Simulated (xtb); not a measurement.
## Frequency calculation of C3CuO3

The run: frequency calculation of C3CuO3 (Cu(CO)3), multiplicity 2. Method and program: GFN2-xTB (xtb 6.7.1).

The geometry was optimised with GFN2-xTB.

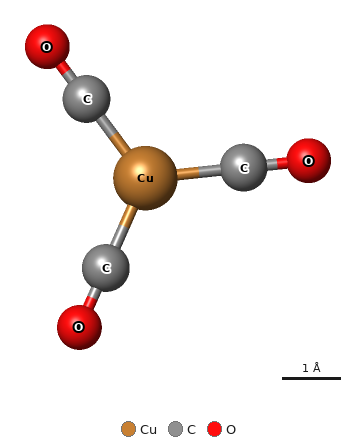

Fig. 1: The input geometry (ball-and-stick view, seen at a tilt). Sticks mark near contacts. Bond lengths as drawn: C–Cu 1.73 Å and C–O 1.14 Å.

### Results in brief

| quantity | value |
| --- | --- |
| outcome | converged |
| electrons treated | 41 |
| total energy | −22.361566 hartree |
| dispersion energy | −0.004435 hartree |
| basis functions | 34 |
| zero-point energy | 0.023485 hartree |
| dipole moment | 0.01 D |
| wavenumbers, lowest and highest | 69 and 2169 cm⁻¹ |
| hardware | 1 thread of AMD EPYC (Zen 3), 189 GiB of memory available, shared host |
| wall time | 0.62 s |
| peak memory | 0.071 GiB |

### Remarks

Settings chosen away from the usual ones: method = gfn2-xtb; task = frequencies; x = {"symmetry_threshold": 0.05}; geo = {"prev": "A"}. The record of the run, not the program, notes: no spin polarisation: high-spin states lie too high.

### The input (mol.coord)
```
$coord
     -0.004081808429      0.004346370087      0.006273890734  cu
      3.262744434995      0.026796316447      0.000680301405  c
      5.425706059981      0.036055974458     -0.010015548461  o
     -1.660370064880      2.820132782085     -0.011810788279  c
     -2.755201792443      4.685538131487     -0.030575768696  o
     -1.606456178544     -2.842563831185      0.021032651767  c
     -2.662359547940     -4.730324640641      0.024415261530  o
$end
```

### File detailed.inp
```
$symmetry
   desy=0.05
$end
```

Launch command:
```bash
xtb --hess -I detailed.inp -u 1 -P 1 -- mol.coord > out.txt
```

### The program's output
```
* xtb version 6.7.1
   ID    Z sym.   atoms
    1   29 cu     1
    2    6 c      2, 4, 6
    3    8 o      3, 5, 7

           -------------------------------------------------
          |                Calculation Setup                |
           -------------------------------------------------

          program call               : xtb --hess -I detailed.inp -u 1 -P 1 -- mol.coord
          coordinate file            : mol.coord
          omp threads                :                     1

           -------------------------------------------------
          |                 G F N 2 - x T B                 |
           -------------------------------------------------

      * Hamiltonian:
        H0-scaling (s, p, d)           1.850000    2.230000    2.230000
        zeta-weighting                 0.500000
      * Dispersion:
        s8                             2.700000
        a1                             0.520000
        a2                             5.000000
        s9                             5.000000
      * Repulsion:
        kExp                           1.500000    1.000000
        rExp                           1.000000
      * Coulomb:
        alpha                          2.000000
        third order                    shell-resolved
        anisotropic                    true
        a3                             3.000000
        a5                             4.000000
        cn-shift                       1.200000
        cn-exp                         4.000000
        max-rad                        5.000000

          ...................................................
          :                      SETUP                      :
          :.................................................:
          :  # basis functions                  34          :
          :  # atomic orbitals                  33          :
          :  # shells                           15          :
          :  # electrons                        41          :
          :  max. iterations                   250          :
          :  Hamiltonian                  GFN2-xTB          :
          :  restarted?                      false          :
          :  GBSA solvation                  false          :
          :  PC potential                    false          :
          :  electronic temp.          300.0000000     K    :
          :  accuracy                    1.0000000          :
          :  -> integral cutoff          0.2500000E+02      :
          :  -> integral neglect         0.1000000E-07      :
          :  -> SCF convergence          0.1000000E-05 Eh   :
          :  -> wf. convergence          0.1000000E-03 e    :
          :  Broyden damping             0.4000000          :
          :  net charge                          0          :
          :  unpaired electrons                  1          :
          ...................................................

 iter      E             dE          RMSdq      gap      omega  full diag
   1    -22.5667773 -0.225668E+02  0.103E+01    1.28       0.0  T
   2    -22.5837288 -0.169514E-01  0.672E+00    1.18       1.0  T
   3    -22.5707769  0.129519E-01  0.227E+00    1.26       1.0  T
   4    -22.5939829 -0.232060E-01  0.137E+00    1.30       1.0  T
   5    -22.5954127 -0.142973E-02  0.907E-01    1.34       1.0  T
   6    -22.5960964 -0.683723E-03  0.154E-01    1.42       1.0  T
   7    -22.5962791 -0.182750E-03  0.617E-02    1.42       1.0  T
   8    -22.5962840 -0.489948E-05  0.318E-02    1.43       1.2  T
   9    -22.5962868 -0.277011E-05  0.109E-02    1.43       3.5  T
  10    -22.5962873 -0.515002E-06  0.500E-03    1.43       7.6  T
  11    -22.5962873 -0.162172E-07  0.407E-03    1.44       9.3  T
  12    -22.5962874 -0.389830E-07  0.183E-03    1.43      20.6  T
  13    -22.5962874 -0.213321E-07  0.413E-04    1.43      91.5  T
  14    -22.5962874 -0.379874E-09  0.323E-04    1.43     117.1  T

   *** convergence criteria satisfied after 14 iterations ***

         #    Occupation            Energy/Eh            Energy/eV
      -------------------------------------------------------------
         1        2.0000           -0.8127288             -22.1155
       ...           ...                  ...                  ...
        15        2.0000           -0.5358769             -14.5820
        16        2.0000           -0.4475145             -12.1775
        17        2.0000           -0.4473612             -12.1733
        18        2.0000           -0.4440767             -12.0839
        19        2.0000           -0.4440158             -12.0823
        20        2.0000           -0.4255478             -11.5797
        21        1.0000           -0.3544856              -9.6460 (HOMO)
        22                         -0.3017578              -8.2112 (LUMO)
        23                         -0.2932433              -7.9796
        24                         -0.2931696              -7.9776
        25                         -0.2876713              -7.8279
        26                         -0.2873471              -7.8191
       ...                                ...                  ...
        33                          0.9715622              26.4376
      -------------------------------------------------------------
                  HL-Gap            0.0527278 Eh            1.4348 eV
             Fermi-level           -0.3590692 Eh           -9.7708 eV

 SCC (total)                   0 d,  0 h,  0 min,  0.020 sec
 SCC setup                      ...        0 min,  0.000 sec (  1.001%)
 Dispersion                     ...        0 min,  0.000 sec (  0.468%)
 classical contributions        ...        0 min,  0.000 sec (  0.162%)
 integral evaluation            ...        0 min,  0.003 sec ( 13.906%)
 iterations                     ...        0 min,  0.010 sec ( 50.548%)
 molecular gradient             ...        0 min,  0.006 sec ( 32.075%)
 printout                       ...        0 min,  0.000 sec (  1.639%)

         :::::::::::::::::::::::::::::::::::::::::::::::::::::
         ::                     SUMMARY                     ::
         :::::::::::::::::::::::::::::::::::::::::::::::::::::
         :: total energy             -22.361566267100 Eh    ::
         :: gradient norm              0.000254928336 Eh/a0 ::
         :: HOMO-LUMO gap              1.434795349843 eV    ::
         ::.................................................::
         :: SCC energy               -22.596281482546 Eh    ::
         :: -> isotropic ES           -0.033244249258 Eh    ::
         :: -> anisotropic ES          0.000060677890 Eh    ::
         :: -> anisotropic XC         -0.007493921728 Eh    ::
         :: -> dispersion             -0.004435369024 Eh    ::
         :: repulsion energy           0.234715215445 Eh    ::
         :: add. restraining           0.000000000000 Eh    ::
         :: total charge              -0.000000000000 e     ::
         :::::::::::::::::::::::::::::::::::::::::::::::::::::

           -------------------------------------------------
          |                Numerical Hessian                |
           -------------------------------------------------
step length          :   0.00500
SCC accuracy         :   0.30000
Hessian scale factor :   1.00000
frozen atoms in %    :   0.00000    0
RMS gradient         :   0.00025
estimated CPU  time      0.01 min

writing file <hessian>.

 projected vibrational frequencies (cm⁻¹)
eigval :       -0.00    -0.00    -0.00    -0.00    -0.00     0.00
eigval :       68.82    69.00    89.13   303.67   304.06   323.49
eigval :      394.07   454.24   454.55   479.35   559.32   559.75
eigval :     2040.28  2040.32  2168.51
           -------------------------------------------------
          |                Property Printout                |
           -------------------------------------------------

    * Orbital Energies and Occupations

         #    Occupation            Energy/Eh            Energy/eV
      -------------------------------------------------------------
         1        2.0000           -0.8127306             -22.1155
       ...           ...                  ...                  ...
         9        2.0000           -0.6241462             -16.9839
        10        2.0000           -0.6230023             -16.9528
        11        2.0000           -0.6229581             -16.9516
        12        2.0000           -0.6220932             -16.9280
        13        2.0000           -0.5963453             -16.2274
        14        2.0000           -0.5359283             -14.5834
        15        2.0000           -0.5358804             -14.5820
        16        2.0000           -0.4475194             -12.1776
        17        2.0000           -0.4473661             -12.1735
        18        2.0000           -0.4440805             -12.0840
        19        2.0000           -0.4440197             -12.0824
        20        2.0000           -0.4255513             -11.5798
        21        1.0000           -0.3544892              -9.6461 (HOMO)
        22                         -0.3017593              -8.2113 (LUMO)
        23                         -0.2932450              -7.9796
        24                         -0.2931712              -7.9776
        25                         -0.2876731              -7.8280
        26                         -0.2873488              -7.8192
        27                         -0.0721893              -1.9644
        28                          0.3618387               9.8461
        29                          0.3643505               9.9145
        30                          0.4347034              11.8289
        31                          0.8462127              23.0266
        32                          0.9707895              26.4165
        33                          0.9715588              26.4375
      -------------------------------------------------------------
                  HL-Gap            0.0527299 Eh            1.4349 eV
             Fermi-level           -0.3590723 Eh           -9.7709 eV

     #   Z          covCN         q      C6AA      α(0)
     1  29 cu       2.659    -0.423   156.708    28.505
     2   6 c        1.742     0.242    25.655     8.193
     3   8 o        0.856    -0.101    16.536     5.452
     4   6 c        1.742     0.242    25.650     8.192
     5   8 o        0.856    -0.101    16.536     5.452
     6   6 c        1.742     0.242    25.654     8.193
     7   8 o        0.856    -0.101    16.536     5.452

 Mol. C6AA /au·bohr⁶  :       1543.117421
 Mol. C8AA /au·bohr⁸  :      60368.695487
 Mol. α(0) /au        :         69.439400

Wiberg/Mayer (AO) data.
largest (>0.10) Wiberg bond orders for each atom

 ---------------------------------------------------------------------------
     #   Z sym  total        # sym  WBO       # sym  WBO       # sym  WBO
 ---------------------------------------------------------------------------
     1  29 cu   4.194 --     4 c    1.226     6 c    1.225     2 c    1.225
                             5 o    0.173     7 o    0.173     3 o    0.172
     2   6 c    3.716 --     3 o    2.276     1 cu   1.225
     3   8 o    2.553 --     2 c    2.276     1 cu   0.172
     4   6 c    3.716 --     5 o    2.276     1 cu   1.226
     5   8 o    2.553 --     4 c    2.276     1 cu   0.173
     6   6 c    3.716 --     7 o    2.276     1 cu   1.225
     7   8 o    2.553 --     6 c    2.276     1 cu   0.173
 ---------------------------------------------------------------------------

Topologies differ in total number of bonds
Writing topology from bond orders to xtbtopo.mol

molecular dipole:
                 x           y           z       tot (Debye)
 q only:       -0.001       0.001       0.001
   full:        0.001      -0.002       0.002       0.007
molecular quadrupole (traceless):
                xx          xy          yy          xz          yz          zz
 q only:       -0.297       0.007      -0.308       0.001       0.006       0.605
  q+dip:        0.396       0.004       0.390      -0.000      -0.007      -0.786
   full:       -1.236       0.018      -1.268       0.003       0.022       2.504
Molecule has the following symmetry elements: (C3) 3*(C2) (S3) 4*(sigma)
It seems to be the D3h point group

           -------------------------------------------------
          |               Frequency Printout                |
           -------------------------------------------------
 projected vibrational frequencies (cm⁻¹)
eigval :       -0.00    -0.00    -0.00    -0.00    -0.00     0.00
eigval :       68.82    69.00    89.13   303.67   304.06   323.49
eigval :      394.07   454.24   454.55   479.35   559.32   559.75
eigval :     2040.28  2040.32  2168.51
 reduced masses (amu)
   1: 29.19   2: 19.08   3: 32.48   4: 22.63   5: 26.23   6: 22.32   7: 22.50   8: 22.57
   9: 34.90  10: 12.86  11: 12.86  12: 12.86  13: 14.48  14: 12.72  15: 12.72  16: 21.16
  17: 35.19  18: 35.25  19: 13.59  20: 13.59  21: 13.53
 IR intensities (km·mol⁻¹)
   1:  0.00   2:  0.00   3:  0.00   4:  0.00   5:  0.00   6:  0.00   7:  0.83   8:  0.79
   9:  0.01  10:  0.00  11:  0.00  12:  0.00  13:  0.00  14: 77.89  15: 78.22  16: 55.82
  17: 37.47  18: 35.65  19:******  20:******  21:  0.01
 Raman intensities (Ä⁴*amu⁻¹)
   1:  0.00   2:  0.00   3:  0.00   4:  0.00   5:  0.00   6:  0.00   7:  0.00   8:  0.00
   9:  0.00  10:  0.00  11:  0.00  12:  0.00  13:  0.00  14:  0.00  15:  0.00  16:  0.00
  17:  0.00  18:  0.00  19:  0.00  20:  0.00  21:  0.00
 output can be read by thermo (or use thermo option).
 writing <g98.out> molden fake output.
 recommended (thermochemical) frequency scaling factor: 1.0
           -------------------------------------------------
          |             Thermodynamic Functions             |
           -------------------------------------------------

d3h symmetry found (for desy threshold:  0.50E-01) used in thermo

          ...................................................
          :                      SETUP                      :
          :.................................................:
          :  # frequencies                          15      :
          :  # imaginary freq.                       0      :
          :  linear?                             false      :
          :  only rotor calc.                    false      :
          :  symmetry                              d3h      :
          :  rotational number                       6      :
          :  scaling factor                  1.0000000      :
          :  rotor cutoff                   50.0000000 cm⁻¹ :
          :  imag. cutoff                  -20.0000000 cm⁻¹ :
          :.................................................:

    mode    ω/cm⁻¹     T·S(HO)/kcal·mol⁻¹    T·S(FR)/kcal·mol⁻¹   T·S(vib)
   ------------------------------------------------------------------------
       1     68.82    -1.24830 ( 78.21%)    -0.96169 ( 21.79%)    -1.18584
       2     69.00    -1.24673 ( 78.39%)    -0.96090 ( 21.61%)    -1.18496
       3     89.13    -1.09689 ( 90.99%)    -0.88512 (  9.01%)    -1.07781
   ------------------------------------------------------------------------

   temp. (K)  partition function   enthalpy   heat capacity  entropy
                                   cal/mol     cal/K/mol   cal/K/mol   J/K/mol
 298.15  VIB   145.                 3146.073     18.090     19.966
         ROT  0.720E+05              888.752      2.981     25.208
         INT  0.105E+08             4034.825     21.071     45.174
         TR   0.173E+28             1481.254      4.968     40.860
         TOT                        5516.0791    26.0393    86.0335   359.9640

       T/K    H(0)-H(T)+PV         H(T)/Eh          T*S/Eh         G(T)/Eh
   ------------------------------------------------------------------------
    298.15    0.879043E-02    0.322751E-01    0.408773E-01   -0.860221E-02
   ------------------------------------------------------------------------

         :::::::::::::::::::::::::::::::::::::::::::::::::::::
         ::                  THERMODYNAMIC                  ::
         :::::::::::::::::::::::::::::::::::::::::::::::::::::
         :: total free energy         -22.370168476649 Eh   ::
         ::.................................................::
         :: total energy              -22.361566267615 Eh   ::
         :: zero point energy           0.023484627871 Eh   ::
         :: G(RRHO) w/o ZPVE           -0.032086836904 Eh   ::
         :: G(RRHO) contrib.           -0.008602209034 Eh   ::
         :::::::::::::::::::::::::::::::::::::::::::::::::::::

           -------------------------------------------------
          | TOTAL ENERGY              -22.361566267615 Eh   |
          | TOTAL ENTHALPY            -22.329291208118 Eh   |
          | TOTAL FREE ENERGY         -22.370168476649 Eh   |
          | GRADIENT NORM               0.000254460488 Eh/α |
          | HOMO-LUMO GAP               1.434852292524 eV   |
           -------------------------------------------------

------------------------------------------------------------------------
------------------------------------------------------------------------
 total:
 *  cpu-time:     0 d,  0 h,  0 min,  0.558 sec
 * ratio c/w:     0.985 speedup
 SCF:
 *  cpu-time:     0 d,  0 h,  0 min,  0.018 sec
 * ratio c/w:     0.899 speedup
 analytical hessian:
 *  cpu-time:     0 d,  0 h,  0 min,  0.513 sec
 * ratio c/w:     0.989 speedup
```

### File vibspectrum
```
$vibrational spectrum
#  mode     symmetry     wave number   IR intensity    selection rules
#                         cm**(-1)      (km*mol⁻¹)        IR
     1                      -0.00         0.00000          -
     2                      -0.00         0.00000          -
     3                      -0.00         0.00000          -
     4                      -0.00         0.00000          -
     5                      -0.00         0.00000          -
     6                       0.00         0.00000          -
     7        a             68.82         0.83119         YES
     8        a             69.00         0.79434         YES
     9        a             89.13         0.00949         NO
    10        a            303.67         0.00047         NO
    11        a            304.06         0.00042         NO
    12        a            323.49         0.00131         NO
    13        a            394.07         0.00104         NO
    14        a            454.24        77.88963         YES
    15        a            454.55        78.21932         YES
    16        a            479.35        55.82416         YES
    17        a            559.32        37.46645         YES
    18        a            559.75        35.64943         YES
    19        a           2040.28      2484.92575         YES
    20        a           2040.32      2469.98592         YES
    21        a           2168.51         0.01191         YES
$end
```

### Standard error
```
normal termination of xtb
```

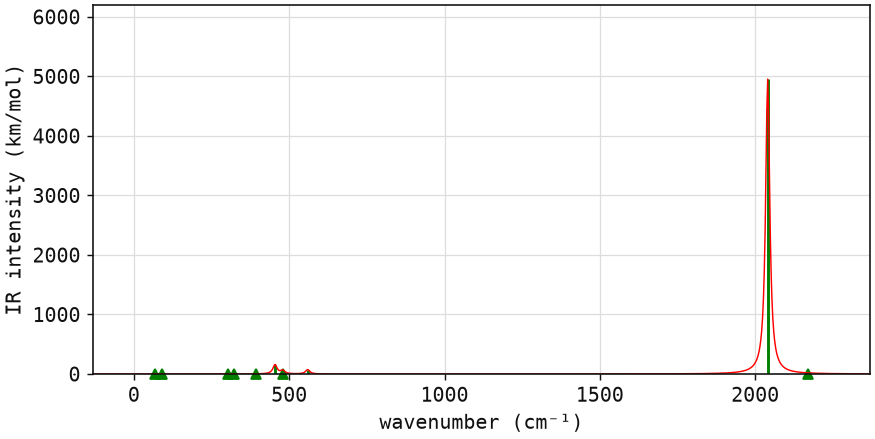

Fig. 2: Harmonic infrared spectrum, unscaled: sticks (degenerate modes added up, dark ones marked on the axis) with a Lorentzian envelope of 16 cm⁻¹ full width, scaled to the tallest stick. 15 modes from 69 to 2169 cm⁻¹, none imaginary. The strongest line is at 2040 cm⁻¹ (4955 km/mol). All modes, in cm⁻¹ (km/mol): 69 (0.8), 69 (0.8), 89 (0.0), 304 (0.0), 304 (0.0), 323 (0.0), 394 (0.0), 454 (78), 455 (78), 479 (56), 559 (37), 560 (36), 2040 (2485), 2040 (2470), 2169 (0.0).

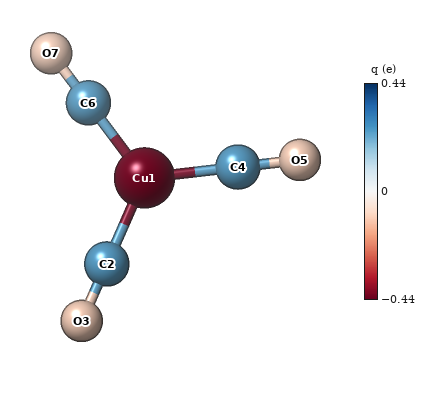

Fig. 3: Mulliken charges, as the colour of each atom (ball-and-stick view, seen on its broad side; atoms are numbered from 1 in the order of the input). By element: Cu −0.42, C +0.24 and O −0.10 e.
